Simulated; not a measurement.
Run report: SiCl3, geometry relaxation

System: SiCl3, multiplicity 2.
Method: B3LYP/def2-SVP, UKS.

Figures and captions count atoms from 1; the log counts them from 0 in places.

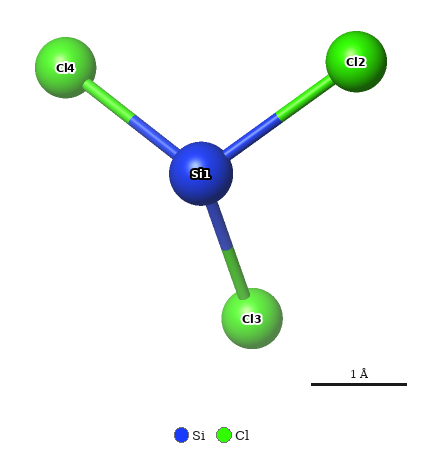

Figure 1. The input geometry (ball-and-stick view, seen at a tilt; atoms are numbered from 1 in the order of the input).

Summary

```tsv
quantity	value
outcome	converged
total energy	−1669.722674 hartree
basis functions	72
largest force	0.004 eV/Å
⟨S²⟩	0.752
SCF solution under orbital rotations	stable
dipole moment	0.74 D
hardware	1 thread of Arm Neoverse V2, 24 GiB of memory available, shared host
wall time	17 s
peak memory	0.2 GiB
```

Input
```yaml
basis:
  gaussian:
    orbitals: def2-SVP
crystal:
  periodic: [false, false, false]
  atoms:
    - symbol: Si
      position_ang: [0.568900, 0.197900, -0.528700]
    - symbol: Cl
      position_ang: [2.360400, -0.640000, -0.033600]
    - symbol: Cl
      position_ang: [0.065900, -0.429500, -2.402200]
    - symbol: Cl
      position_ang: [0.801200, 2.223000, -0.573800]
magnetization:
  spin_polarized: true
  initial_magnetization: 1
hamiltonian:
  xc: {name: B3LYP}
relax: {}
```

Launch command:
```bash
dft run job.yaml --threads 1 --pin off --max-ram 3480MiB --events-out events.jsonl --progress --plain --runs-dir runs
```

Log
```
The last accepted step is kept in runs//last_step.txt (removed where the run ends without a failure and the disk answers)
Functional definition: B3LYP
  name "B3LYP"
  parameter a0 = 0.2
  parameter ax = 0.72
  parameter ac = 0.81
  exchange = (1 - a0 - ax)*slater_x + ax*b88_x + a0*exact_x
  correlation = (1 - ac)*vwn_rpa_c + ac*lyp_c
692 factors; integrals over basis functions are off by at most 1.4e-4 eV
mean field evaluation 1: about -45434.7631 eV, gradient 1.1e1 eV
mean field evaluation 2: about -45434.4948 eV, gradient 1.3e1 eV
mean field evaluation 4: about -45435.4199 eV, gradient 2.9e-1 eV
mean field evaluation 8: about -45435.4200 eV, gradient 2.7e-2 eV
mean field evaluation 16: about -45435.4200 eV, gradient 9.2e-6 eV
mean field -45435.41997682 eV, -1669.7208869144 hartree, gradient 9.2e-6 eV, S^2 0.751582; 0 other end points of the search recorded, 0 dependent functions left out
the calculation of the forces begins
reference -45435.42018502 eV, -1669.7208945657 hartree; 33, 32 occupied and 39, 40 virtual orbitals, 692 factors
relax step   1: F+E_penalty+E_count = -45435.41997682 eV  Δ(F+E_penalty+E_count) = +0.000e0 eV  max|allowed force component| = 7.762e-1 eV/Å  Δτ_max = 0.0000 Å  (25 SCF iters, accepted)
these checks for a lower state are left out or cut short: starts, cluster_reference, orbital_swaps, neighbouring_geometries, increment
692 factors; integrals over basis functions are off by at most 1.1e-4 eV
mean field -45435.45947813 eV, -1669.7223385607 hartree, gradient 2.0e-5 eV, S^2 0.751820; 0 other end points of the search recorded, 0 dependent functions left out
the calculation of the forces begins
reference -45435.45968634 eV, -1669.7223462123 hartree; 33, 32 occupied and 39, 40 virtual orbitals, 692 factors
relax step   2: F+E_penalty+E_count = -45435.45947813 eV  Δ(F+E_penalty+E_count) = -3.950e-2 eV  max|allowed force component| = 1.423e-1 eV/Å  Δτ_max = 0.0725 Å  (27 SCF iters, accepted)
these checks for a lower state are left out or cut short: starts, cluster_reference, orbital_swaps, neighbouring_geometries, increment
692 factors; integrals over basis functions are off by at most 1.0e-4 eV
mean field -45435.44828637 eV, -1669.7219272713 hartree, gradient 1.2e-5 eV, S^2 0.751952; 0 other end points of the search recorded, 0 dependent functions left out
the calculation of the forces begins
reference -45435.44849608 eV, -1669.7219349779 hartree; 33, 32 occupied and 39, 40 virtual orbitals, 692 factors
relax step   3: F+E_penalty+E_count = -45435.44828637 eV  Δ(F+E_penalty+E_count) = +1.119e-2 eV  max|allowed force component| = 4.753e-1 eV/Å  Δτ_max = 0.0793 Å  (27 SCF iters, rejected (line search))
these checks for a lower state are left out or cut short: starts, cluster_reference, orbital_swaps, neighbouring_geometries, increment
692 factors; integrals over basis functions are off by at most 1.2e-4 eV
mean field evaluation 32: about -45435.4667 eV, gradient 1.4e-2 eV
mean field -45435.46823220 eV, -1669.7226602667 hartree, gradient 2.6e-5 eV, S^2 0.751803; 0 other end points of the search recorded, 0 dependent functions left out
the calculation of the forces begins
reference -45435.46844088 eV, -1669.7226679357 hartree; 33, 32 occupied and 39, 40 virtual orbitals, 692 factors
relax step   4: F+E_penalty+E_count = -45435.46823220 eV  Δ(F+E_penalty+E_count) = -8.754e-3 eV  max|allowed force component| = 4.294e-2 eV/Å  Δτ_max = 0.0311 Å  (24 SCF iters, accepted)
these checks for a lower state are left out or cut short: starts, cluster_reference, orbital_swaps, neighbouring_geometries, increment
692 factors; integrals over basis functions are off by at most 1.2e-4 eV
mean field -45435.46839873 eV, -1669.7226663866 hartree, gradient 1.5e-5 eV, S^2 0.751786; 0 other end points of the search recorded, 0 dependent functions left out
the calculation of the forces begins
reference -45435.46860738 eV, -1669.7226740546 hartree; 33, 32 occupied and 39, 40 virtual orbitals, 692 factors
relax step   5: F+E_penalty+E_count = -45435.46839873 eV  Δ(F+E_penalty+E_count) = -1.665e-4 eV  max|allowed force component| = 2.884e-3 eV/Å  Δτ_max = 0.0030 Å  (22 SCF iters, accepted)
```

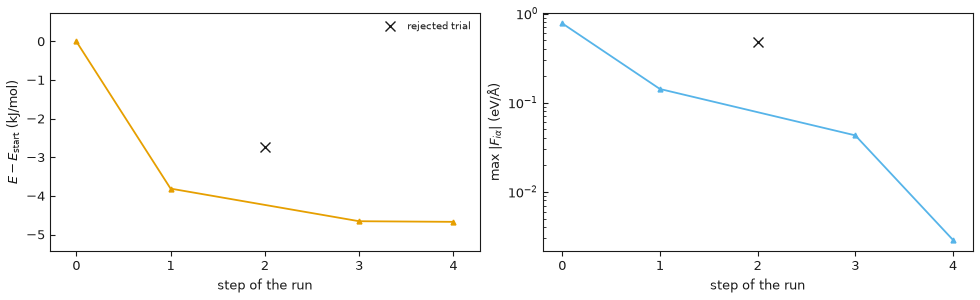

Figure 2. Progress of the relaxation, step by step (the first geometry is step 0 here and step 1 in the log).

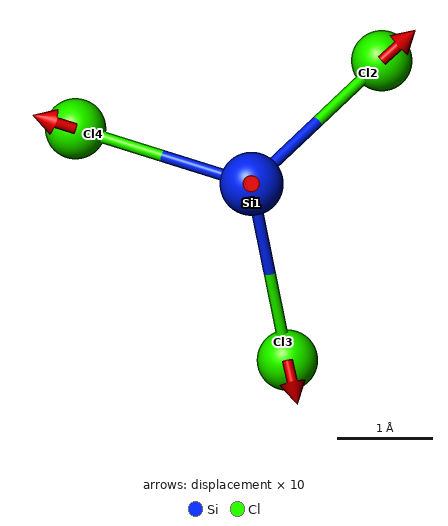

Figure 3. The starting structure with the displacements as red arrows, magnified 10 times (ball-and-stick view, seen on its broad side). The two geometries are laid on each other by the best rigid fit. After 4 geometry steps the energy has fallen by 4.67 kJ/mol. Largest force component: 0.78 eV/Å at the start, 0.0029 eV/Å at the end. The line search rejected the trial step at point 2 (counted from 0) and went back. The largest moves after the best rigid fit, 0.049 Å, are those of Cl2, Cl3 and Cl4. Largest moves by element: Cl 0.049 Å, Si 0.017 Å. Distances before and after: Si1–Cl2 2.039 → 2.077 Å. (Atoms are counted from 1 in the order of the input.)

```
692 factors; integrals over basis functions are off by at most 1.2e-4 eV
mean field -45435.46839873 eV, -1669.7226663866 hartree, gradient 1.5e-5 eV, S^2 0.751786; 1 other end points of the search recorded, 0 dependent functions left out
the calculation of the forces begins
reference -45435.46860738 eV, -1669.7226740546 hartree; 33, 32 occupied and 39, 40 virtual orbitals, 692 factors
Total energy: -45435.46860738 eV, -1669.7226740546 hartree
Atom 0 at     0.580782     0.202298    -0.539811 Å, force    -0.002630    -0.000940     0.002442 eV/Å
Atom 1 at     2.389078    -0.667475    -0.005254 Å, force     0.002670    -0.001113     0.000533 eV/Å
Atom 2 at     0.036282    -0.451603    -2.434027 Å, force    -0.000533    -0.000830    -0.002769 eV/Å
Atom 3 at     0.790257     2.268180    -0.559208 Å, force     0.000492     0.002884    -0.000206 eV/Å
Dipole moment:    -0.109136    -0.040163     0.102152 e Å
```

Trajectory as extended XYZ (Å, eV, eV/Å), 5 frames, from step=1 to step=5
```
4
Properties=species:S:1:pos:R:3:forces:R:3 step=1 energy=-45435.41998
Si    0.5689    0.1979   -0.5287   -0.3556  -0.1292   0.3330
Cl    2.3604   -0.6400   -0.0336    0.6317  -0.3656   0.2763
Cl    0.0659   -0.4295   -2.4022   -0.2848  -0.2814  -0.6698
Cl    0.8012    2.2230   -0.5738    0.0087   0.7762   0.0605
4
Properties=species:S:1:pos:R:3:forces:R:3 step=2 energy=-45435.45948
Si    0.6032    0.2105   -0.5608   -0.1166  -0.0431   0.1089
Cl    2.3966   -0.6821    0.0130   -0.0708   0.1017  -0.1191
Cl    0.0171   -0.4638   -2.4433    0.1251   0.0838   0.0832
Cl    0.7796    2.2868   -0.5472    0.0623  -0.1423  -0.0730
4
Properties=species:S:1:pos:R:3:forces:R:3 step=3 energy=-45435.44829 accepted=F
Si    0.5473    0.1900   -0.5084    0.4753   0.1750  -0.4447
Cl    2.3983   -0.6618   -0.0172   -0.3182   0.0691   0.0277
Cl    0.0490   -0.4462   -2.4423   -0.0328   0.0430   0.3222
Cl    0.8019    2.2695   -0.5703   -0.1243  -0.2871   0.0948
4
Properties=species:S:1:pos:R:3:forces:R:3 step=4 energy=-45435.46823
Si    0.5813    0.2025   -0.5403    0.0197   0.0072  -0.0185
Cl    2.3909   -0.6691   -0.0036   -0.0349   0.0202  -0.0152
Cl    0.0345   -0.4529   -2.4361    0.0157   0.0155   0.0370
Cl    0.7897    2.2710   -0.5584   -0.0005  -0.0429  -0.0033
4
Properties=species:S:1:pos:R:3:forces:R:3 step=5 energy=-45435.46840
Si    0.5808    0.2023   -0.5398   -0.0026  -0.0009   0.0024
Cl    2.3891   -0.6675   -0.0053    0.0027  -0.0011   0.0005
Cl    0.0363   -0.4516   -2.4340   -0.0005  -0.0008  -0.0028
Cl    0.7903    2.2682   -0.5592    0.0005   0.0029  -0.0002
```

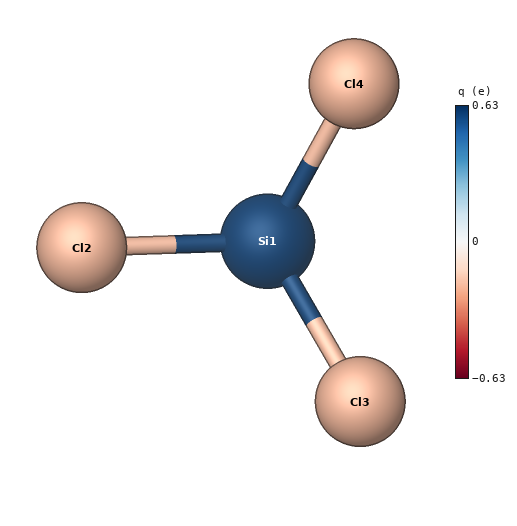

Figure 4. Mulliken charges, as the colour of each atom (ball-and-stick view, seen on its broad side; atoms are numbered from 1 in the order of the input). By element: Si +0.60 and Cl −0.20 e.
